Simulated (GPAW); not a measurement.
## A Rh chain with a Si atom on top of one atom: relaxation, then transmission at several levels

How well does a Rh chain with a Si atom on top of one atom conduct once its atoms have relaxed, and how much do cheaper levels lose?

Method: GPAW LCAO, PAW setups; relaxation of the junction within the symmetry of its start, lead ends held, in the first sound run; inputs show where later runs differ, in GPAW 26.7.0.

### Step 1. Starting point

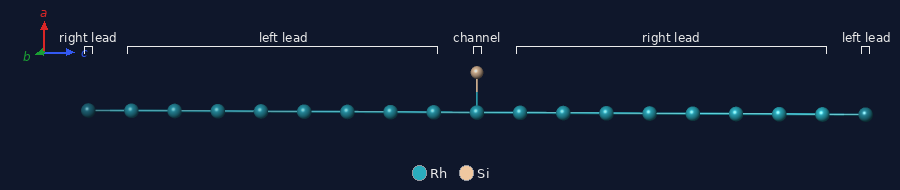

The cell as given, from the side, with the c axis across the page (rhodium blue, silicon light orange). Some periodic images of atoms are drawn too.

The cell holds 18 atoms: 17 Rh and 1 Si. Its edges and angles: a = 9.000 Å, b = 9.000 Å, c = 39.100 Å, α = 90.0°, β = 90.0°, γ = 90.0°. Regions: left lead, 8 atoms (8 Rh); channel, 2 atoms (1 Rh and 1 Si); right lead, 8 atoms (8 Rh). Vacuum lies along a and b. The structure is stacked along c, and the current runs across the ab planes.

### Step 2. Relaxing the atoms

Transmission follows bond lengths closely, so the atoms between the held lead ends are relaxed first, within whatever symmetry the start has.

Input file run.py:

```python
import json
from ase import Atoms
from ase.constraints import FixAtoms
from ase.optimize import BFGS
from gpaw import GPAW, FermiDirac

device = Atoms(
    ['Rh', 'Rh', 'Rh', 'Rh', 'Rh', 'Rh', 'Rh', 'Rh', 'Rh', 'Si', 'Rh', 'Rh', 'Rh', 'Rh', 'Rh', 'Rh', 'Rh', 'Rh'],
    positions=[
        [4.50000, 4.50000, 1.15000],
        [4.50000, 4.50000, 3.45000],
        [4.50000, 4.50000, 5.75000],
        [4.50000, 4.50000, 8.05000],
        [4.50000, 4.50000, 10.35000],
        [4.50000, 4.50000, 12.65000],
        [4.50000, 4.50000, 14.95000],
        [4.50000, 4.50000, 17.25000],
        [4.50000, 4.50000, 19.55000],
        [6.61580, 4.50000, 19.55000],
        [4.50000, 4.50000, 21.85000],
        [4.50000, 4.50000, 24.15000],
        [4.50000, 4.50000, 26.45000],
        [4.50000, 4.50000, 28.75000],
        [4.50000, 4.50000, 31.05000],
        [4.50000, 4.50000, 33.35000],
        [4.50000, 4.50000, 35.65000],
        [4.50000, 4.50000, 37.95000]],
    cell=[[9.0, 0.0, 0.0], [0.0, 9.0, 0.0], [0.0, 0.0, 39.1]],
    pbc=True)

device.set_constraint(FixAtoms([0, 1, 2, 3, 4, 5, 6, 11, 12, 13, 14, 15, 16, 17]))
device.calc = GPAW(mode='lcao', basis='dzp', xc='PBE', h=0.18,
                   kpts={'size': (1, 1, 2), 'gamma': True},
                   symmetry={'tolerance': 1e-3, 'extra_ids': [1, 1, 1, 1, 1, 1, 1, 0, 0, 0, 0, 1, 1, 1, 1, 1, 1, 1]},
                   occupations=FermiDirac(0.1), maxiter=250,
                   mixer=dict(beta=0.1, nmaxold=8, weight=100.0),
                   convergence=dict(density=0.0001), txt='relax.txt')
path = []
opt = BFGS(device, maxstep=0.15)
opt.attach(lambda: path.append((device.get_potential_energy(), device.positions.tolist(), device.get_forces().tolist())))
relaxed = bool(opt.run(fmax=0.05, steps=50))
json.dump(dict(relaxed=relaxed, path=path, positions=device.positions.tolist(), moments=device.get_magnetic_moments().tolist(),
               forces=device.get_forces(apply_constraint=False).tolist()), open('result.json', 'w'))
```

On the command line:

```bash
> OMP_NUM_THREADS=1 OPENBLAS_NUM_THREADS=1 python run.py
```

Output:

```text
Step          Energy          fmax
BFGS:    0      -63.151766        1.972798
BFGS:    1      -63.243258        1.189828
BFGS:    2      -63.331151        0.920393
BFGS:    3      -63.385086        1.332443
BFGS:    4      -63.535160        2.300350
BFGS:    5      -63.719230        2.794846
BFGS:    6      -64.052320        2.879533
BFGS:    7      -64.414697        2.257513
BFGS:    8      -64.800283        1.148960
BFGS:    9      -64.883690        0.856362
BFGS:   10      -64.902800        0.565319
BFGS:   11      -64.941531        0.205216
BFGS:   12      -64.943711        0.058788
BFGS:   13      -64.943927        0.067522
BFGS:   14      -64.943266        0.172782
BFGS:   15      -64.945014        0.073861
[...]
BFGS:   30      -64.974580        0.059111
BFGS:   31      -64.975733        0.164700
BFGS:   32      -64.976503        0.162013
BFGS:   33      -64.870344        0.936451
BFGS:   34      -64.948681        0.494410
BFGS:   35      -64.982963        0.175532
BFGS:   36      -64.984215        0.056436
BFGS:   37      -64.984472        0.022020
```

Elapsed: 1.7 h, on 1 thread of Arm Neoverse V1, shared host; peak memory 2.1 GiB.

The steps of the relaxation (22 of 38):

```tsv
step	energy less that of the first step (eV)	largest force (eV/Å)
1	0.0000	1.9728
3	-0.1864	0.9204
5	-0.4065	2.3003
6	-0.5833	2.7948
8	-1.2347	2.2575
10	-1.6923	0.8564
12	-1.7445	0.2052
13	-1.7437	0.0588
15	-1.7404	0.1728
17	-1.7452	0.0782
19	-1.7562	0.0922
20	-1.7583	0.1337
22	-1.7607	0.1651
24	-1.7633	0.1925
26	-1.7665	0.2660
27	-1.7676	0.2350
29	-1.7693	0.2785
31	-1.7742	0.0591
33	-1.7773	0.1620
34	-1.6857	0.9365
36	-1.7841	0.1755
38	-1.7857	0.0220
```

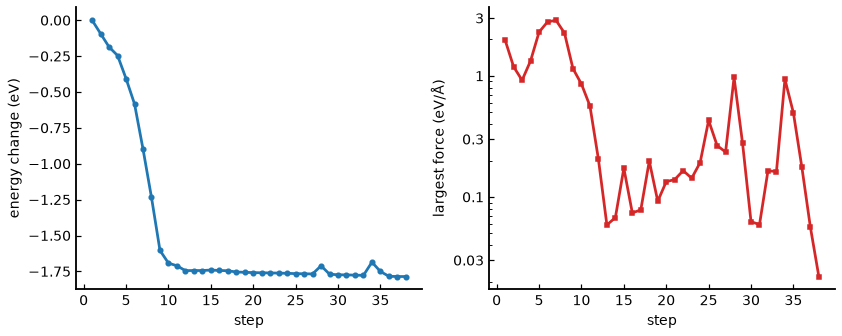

Energy and largest force along the relaxation.

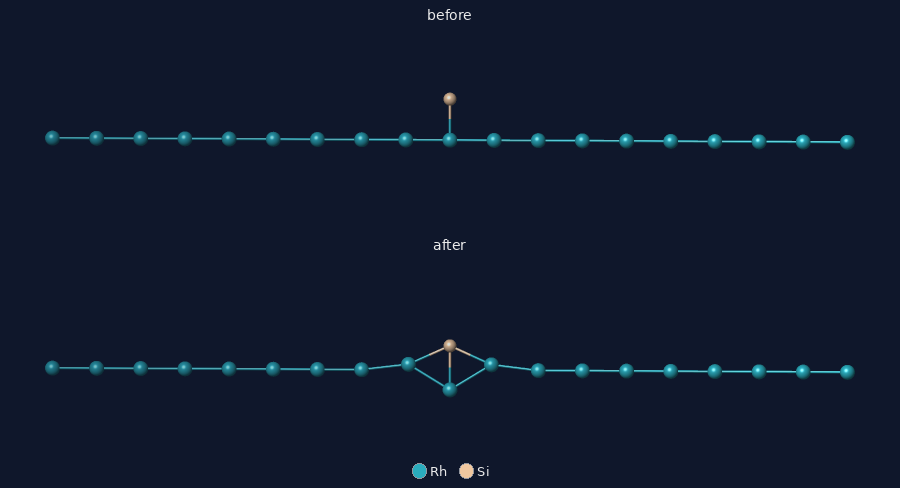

Before and after, at one scale.

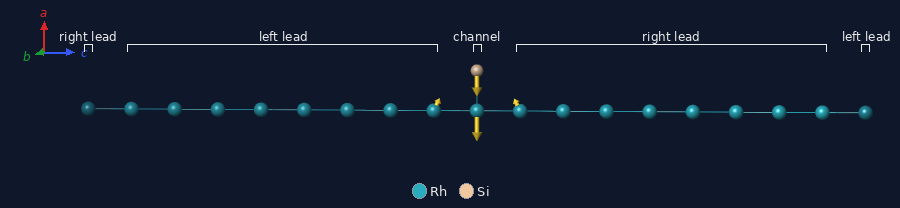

Displacements in the relaxation, exaggerated; the longest in the cell stands for 1.02 Å. Some periodic images of atoms are drawn too.

The atoms that moved most (Å):

```tsv
atom	dx	dy	dz	length
Rh9	-1.016	0.000	0.000	1.016
Si10	-0.860	0.000	0.000	0.860
Rh8	0.289	0.000	0.140	0.321
Rh11	0.289	0.000	-0.140	0.321
```

The relaxed structure:

```cif
data_structure
_symmetry_space_group_name_H-M 'P 1'
_symmetry_Int_Tables_number 1
_cell_length_a 9.0000
_cell_length_b 9.0000
_cell_length_c 39.1000
_cell_angle_alpha 90.000
_cell_angle_beta 90.000
_cell_angle_gamma 90.000
_cell_volume 3167.10
loop_
_atom_site_label
_atom_site_type_symbol
_atom_site_fract_x
_atom_site_fract_y
_atom_site_fract_z
_atom_site_occupancy
Rh1 Rh 0.50000 0.50000 0.02941 1
Rh2 Rh 0.50000 0.50000 0.08824 1
Rh3 Rh 0.50000 0.50000 0.14706 1
Rh4 Rh 0.50000 0.50000 0.20588 1
Rh5 Rh 0.50000 0.50000 0.26471 1
Rh6 Rh 0.50000 0.50000 0.32353 1
Rh7 Rh 0.50000 0.50000 0.38235 1
Rh8 Rh 0.53210 0.50000 0.44476 1
Rh9 Rh 0.38715 0.50000 0.50000 1
Si10 Si 0.63952 0.50000 0.50000 1
Rh11 Rh 0.53210 0.50000 0.55524 1
Rh12 Rh 0.50000 0.50000 0.61765 1
Rh13 Rh 0.50000 0.50000 0.67647 1
Rh14 Rh 0.50000 0.50000 0.73529 1
Rh15 Rh 0.50000 0.50000 0.79412 1
Rh16 Rh 0.50000 0.50000 0.85294 1
Rh17 Rh 0.50000 0.50000 0.91176 1
Rh18 Rh 0.50000 0.50000 0.97059 1
```

The relaxation lowered the energy of the cell by 1.79 eV (energies extrapolated to zero smearing; the optimiser's log prints free energies). The largest force left on a free atom is 0.022 eV/Å.

### Step 3. GPAW, dzp

The script solves lead and junction separately, takes H and S in the orbital basis, and joins semi-infinite leads through their self-energies; the dzp basis is the working standard.

This step: GPAW LCAO, PAW setups; Landauer transmission from Green's functions with principal layers (ASE), zero bias (GPAW 26.7.0).

Input file run.py:

```python
import json
import numpy as np
from ase import Atoms
from ase.transport.calculators import TransportCalculator
from gpaw import GPAW, FermiDirac
from gpaw.lcao.tools import get_lcao_hamiltonian
from scipy.linalg import eigh

# The junction with lead layers at both ends, along the third cell vector
device = Atoms(
    ['Rh', 'Rh', 'Rh', 'Rh', 'Rh', 'Rh', 'Rh', 'Rh', 'Rh', 'Si', 'Rh', 'Rh', 'Rh', 'Rh', 'Rh', 'Rh', 'Rh', 'Rh'],
    positions=[
        [4.50000, 4.50000, 1.15000],
        [4.50000, 4.50000, 3.45000],
        [4.50000, 4.50000, 5.75000],
        [4.50000, 4.50000, 8.05000],
        [4.50000, 4.50000, 10.35000],
        [4.50000, 4.50000, 12.65000],
        [4.50000, 4.50000, 14.95000],
        [4.78889, 4.50000, 17.39020],
        [3.48435, 4.50000, 19.55000],
        [5.75571, 4.50000, 19.55000],
        [4.78889, 4.50000, 21.70980],
        [4.50000, 4.50000, 24.15000],
        [4.50000, 4.50000, 26.45000],
        [4.50000, 4.50000, 28.75000],
        [4.50000, 4.50000, 31.05000],
        [4.50000, 4.50000, 33.35000],
        [4.50000, 4.50000, 35.65000],
        [4.50000, 4.50000, 37.95000]],
    cell=[[9.0, 0.0, 0.0], [0.0, 9.0, 0.0], [0.0, 0.0, 39.1]],
    pbc=True)

# One principal layer of the lead: the first 5 atoms of the device
lead = Atoms(
    ['Rh', 'Rh', 'Rh', 'Rh', 'Rh'],
    positions=[
        [4.50000, 4.50000, 1.15000],
        [4.50000, 4.50000, 3.45000],
        [4.50000, 4.50000, 5.75000],
        [4.50000, 4.50000, 8.05000],
        [4.50000, 4.50000, 10.35000]],
    cell=[[9.0, 0.0, 0.0], [0.0, 9.0, 0.0], [0.0, 0.0, 11.5]],
    pbc=True)

settings = dict(mode='lcao', basis='dzp', xc='PBE', h=0.2,
                occupations=FermiDirac(0.1), maxiter=250,
                mixer=dict(beta=0.1, nmaxold=8, weight=100.0),
                convergence=dict(density=0.0001))
energies = np.arange(-2, 2 + 1e-9, 0.025)
eta = 0.0001
n1, n2 = 1, 1
# k and -k transmit alike, so half of the mesh across the current serves
mesh = [(i, j) for i in range(n1) for j in range(n2) if (i, j) <= (-i % n1, -j % n2)]
weights = np.array([1 if (i, j) == (-i % n1, -j % n2) else 2 for i, j in mesh]) / (n1 * n2)

# [... helper functions left out ...]
fermi_lead = ground_state(lead, (1, 1, 10), 'lead.txt')
fermi_device = ground_state(device, (1, 1, 2), 'device.txt')
# [... loop over the mesh left out, but for ...]
        # Shift the lead onto the potential of the device's first layer
        shift = ((H[:, 0, 0] - H0[:, 0, 0]) / S0[0, 0]).real.mean()
# [...]
kT = 8.617333e-5 * 300
bias = [0.1, 0.2, 0.5, 1.0, 1.5, 2.0]
# [... integrals and printing left out ...]
```

Output:

```text
basis functions: device 472, principal layer 135
Fermi level: lead -3.7264 eV, device -3.6191 eV; lead shifted by 0.0011 eV
largest coupling past the next layer 2.07e-04 eV, largest misfit of the first layer 0.053 eV
  E-E_F (eV)   T (one spin)  [channel counts left out]
    -2.000    1.2121e+00
    -1.975    1.1396e+00
    -1.950    1.0739e+00
    -1.925    1.0155e+00
    -1.900    9.6444e-01
    -1.875    9.2021e-01
    -1.850    8.8231e-01
    -1.825    8.5009e-01
    -1.800    8.2295e-01
    -1.775    8.0030e-01
    -1.750    7.8162e-01
    -1.725    7.6646e-01
    -1.700    7.5446e-01
    -1.675    7.4531e-01
    -1.650    7.3877e-01
    -1.625    7.3466e-01
[...]
1.825    5.8048e-01
     1.850    5.6664e-01
     1.875    5.5280e-01
     1.900    5.3895e-01
     1.925    5.2511e-01
     1.950    5.1129e-01
     1.975    4.9748e-01
     2.000    4.8369e-01
conductance at 300 K: 2.6791 G0 a cell; thermopower 6.2 uV/K
current from the zero-bias T(E) at 0.1 V: 21.007 uA
current from the zero-bias T(E) at 0.2 V: 42.946 uA
current from the zero-bias T(E) at 0.5 V: 108.66 uA
current from the zero-bias T(E) at 1.0 V: 205.81 uA
current from the zero-bias T(E) at 1.5 V: 293.51 uA
current from the zero-bias T(E) at 2.0 V: 376.39 uA
```

Elapsed: 4.9 min, on 1 thread; peak memory 1.6 GiB.

This step gave:

* conductance: 2.679 G₀
* largest coupling past the next principal layer: 2.07e-4 eV
* largest misfit of the first principal layer: 0.05269 eV
* shift that aligns the lead: 0.001135 eV
* basis functions of the junction: 472
* basis functions of a principal layer: 135
* transmission at the Fermi level (one spin): 2.629

One spin. The transmission, zone mean by energy, zero at the Fermi level:

```tsv
energy (eV)	transmission, zone mean
-2.0000	1.21
-1.7500	0.782
-1.5000	0.747
-1.2500	0.953
-1.0000	1.82
-0.8750	3.04
-0.7500	2.62
-0.5000	2.65
-0.2500	3.21
-0.1500	3.37
0.0000	2.63
0.2500	2.23
0.5000	2.03
0.7500	1.83
1.0000	1.37
1.2500	0.848
1.5000	0.752
1.7500	0.622
2.0000	0.484
```

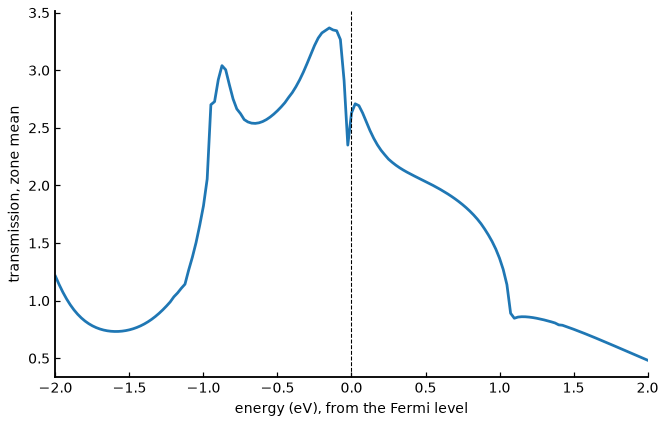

Transmission, zone mean against energy.

Not self-consistent under bias; the bias window is split evenly. Table of current through one cell, from the zero-bias transmission by bias:

```tsv
bias (V)	current through one cell, from the zero-bias transmission (μA)
0.100	21.0
0.200	42.9
0.500	109
1.000	206
1.500	294
2.000	376
```

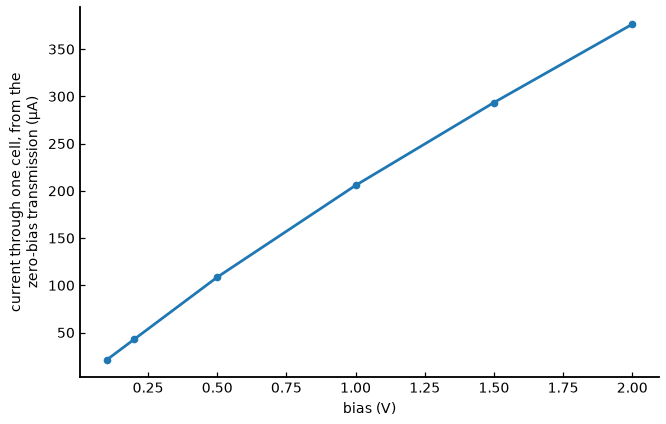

Current through one cell, from the zero-bias transmission against bias.

Transmission of the three most open eigenchannels against energy, zero at the Fermi level:

```tsv
energy (eV)	channel 1	channel 2	channel 3
-2.000	0.720	0.491	4.0e-4
-1.800	0.706	0.115	0.00150
-1.600	0.723	0.00626	0.00327
-1.400	0.764	0.0270	0.00698
-1.200	0.829	0.188	0.0170
-1.000	0.974	0.464	0.214
-0.800	0.969	0.963	0.497
-0.600	0.938	0.938	0.488
-0.400	0.972	0.908	0.674
-0.200	0.983	0.895	0.788
0.000	0.947	0.851	0.816
0.200	0.973	0.795	0.530
0.400	0.998	0.780	0.317
0.600	0.983	0.745	0.237
0.800	0.985	0.614	0.177
1.000	0.994	0.302	0.0729
1.200	0.858	4.1e-6	1.6e-10
1.400	0.790	4.2e-6	4.5e-12
1.600	0.702	4.3e-6	0
1.800	0.594	4.3e-6	0
2.000	0.484	4.4e-6	0
```

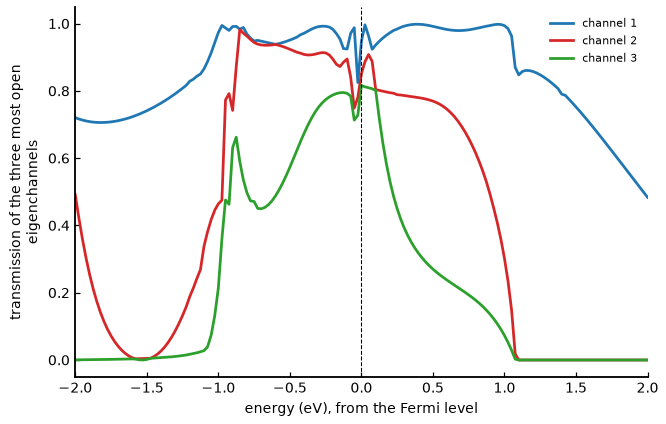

Transmission of the three most open eigenchannels, plotted against energy.

Couplings past the next layer reach 2.1e-4 eV, small enough to drop; the matrix elements of the cell's first layer differ from the bulk lead's by up to 0.053 eV. That layer keeps its own values in the calculation, and only beyond it is the lead taken as perfect. The Fermi levels of lead and junction count from different zeros of potential, one for each periodic cell; with both set to zero, the small remaining shift is what aligns them. By hand: G = 2.679 × 77.48 μS = 208 μS, a resistance of 4.82 kΩ; at 0.1 V a linear junction would pass 20.8 μA, and the integral over the bias window gives 21.0 μA.

### Step 4. Single-zeta polarised basis

One radial function a shell plus polarisation makes the matrices smaller; the question is what that costs.

run.py: that of step 3 with these lines changed.

```diff
@@ -45,3 +45,3 @@
 
-settings = dict(mode='lcao', basis='dzp', xc='PBE', h=0.2,
+settings = dict(mode='lcao', basis='szp(dzp)', xc='PBE', h=0.2,
                 occupations=FermiDirac(0.1), maxiter=250,
```

Output:

```text
basis functions: device 264, principal layer 75
Fermi level: lead -3.6290 eV, device -3.5338 eV; lead shifted by 0.0007 eV
largest coupling past the next layer 2.08e-04 eV, largest misfit of the first layer 0.050 eV
  E-E_F (eV)   T (one spin)  [channel counts left out]
    -2.000    1.1769e+00
    -1.975    1.1081e+00
    -1.950    1.0461e+00
    -1.925    9.9118e-01
    -1.900    9.4311e-01
    -1.875    9.0152e-01
    -1.850    8.6584e-01
    -1.825    8.3549e-01
    -1.800    8.0987e-01
    -1.775    7.8846e-01
    -1.750    7.7078e-01
    -1.725    7.5642e-01
    -1.700    7.4503e-01
    -1.675    7.3635e-01
    -1.650    7.3015e-01
    -1.625    7.2626e-01
[...]
1.825    5.5261e-01
     1.850    5.3835e-01
     1.875    5.2414e-01
     1.900    5.0999e-01
     1.925    4.9589e-01
     1.950    4.8185e-01
     1.975    4.6788e-01
     2.000    4.5397e-01
conductance at 300 K: 2.6631 G0 a cell; thermopower 6.974 uV/K
current from the zero-bias T(E) at 0.1 V: 20.968 uA
current from the zero-bias T(E) at 0.2 V: 43.092 uA
current from the zero-bias T(E) at 0.5 V: 109.29 uA
current from the zero-bias T(E) at 1.0 V: 206.72 uA
current from the zero-bias T(E) at 1.5 V: 294.14 uA
current from the zero-bias T(E) at 2.0 V: 375.76 uA
```

The job ended after 2.7 min (1 thread; peak memory 1.5 GiB).

Numbers from this step:

* conductance: 2.663 G₀
* largest coupling past the next principal layer: 2.08e-4 eV
* largest misfit of the first principal layer: 0.05004 eV
* shift that aligns the lead: 6.95e-4 eV
* basis functions of the junction: 264
* basis functions of a principal layer: 75
* transmission at the Fermi level (one spin): 2.598

One spin. The transmission, zone mean by energy, zero at the Fermi level:

```tsv
energy (eV)	transmission, zone mean
-2.000	1.18
-1.800	0.810
-1.600	0.725
-1.400	0.788
-1.200	1.01
-1.000	1.70
-0.850	3.04
-0.800	2.75
-0.600	2.54
-0.400	2.82
-0.200	3.36
-0.100	3.39
0.000	2.60
0.025	2.70
0.200	2.31
0.400	2.10
0.600	1.97
0.800	1.78
1.000	1.33
1.200	0.858
1.400	0.785
1.600	0.681
1.800	0.567
2.000	0.454
```

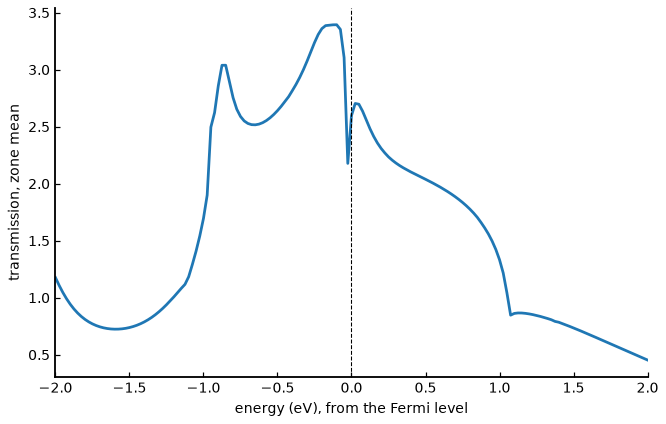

Transmission, zone mean against energy.

Not self-consistent under bias; the bias window is split evenly. The current through one cell, from the zero-bias transmission by bias:

```tsv
bias (V)	current through one cell, from the zero-bias transmission (μA)
0.100	21.0
0.200	43.1
0.500	109
1.000	207
1.500	294
2.000	376
```

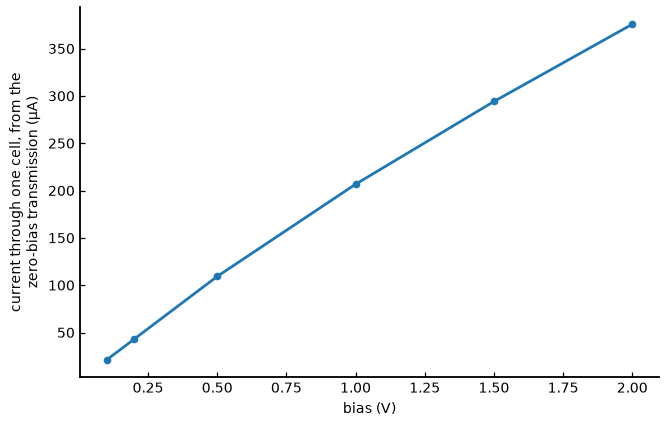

Current through one cell, from the zero-bias transmission, plotted against bias.

Transmission of the three most open eigenchannels against energy, zero at the Fermi level:

```tsv
energy (eV)	channel 1	channel 2	channel 3
-2.000	0.701	0.476	5.7e-5
-1.500	0.735	0.00241	0.00133
-1.000	0.934	0.459	0.166
-0.500	0.942	0.940	0.556
0.000	0.925	0.845	0.815
0.500	0.991	0.770	0.277
1.000	0.992	0.274	0.0669
1.500	0.735	3.8e-7	1.9e-11
2.000	0.454	3.9e-7	0
```

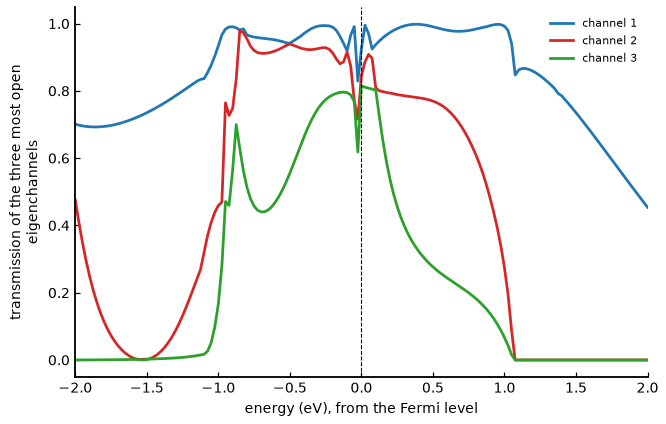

Transmission of the three most open eigenchannels against energy.

The conductance, 2.66 G₀, lies 0.6 % below that of the dzp run.

[end of part 1 of 2]

[Logs are printed without paths, hosts, clocks, repeated set-up lines and the standing remarks that a program may print on its own settings, such as how far it seeks lower states.]

[Hosts, paths, dates, database ids (printed as entryN), source tags and the programs' standing remarks are cut or masked in the printed files.]
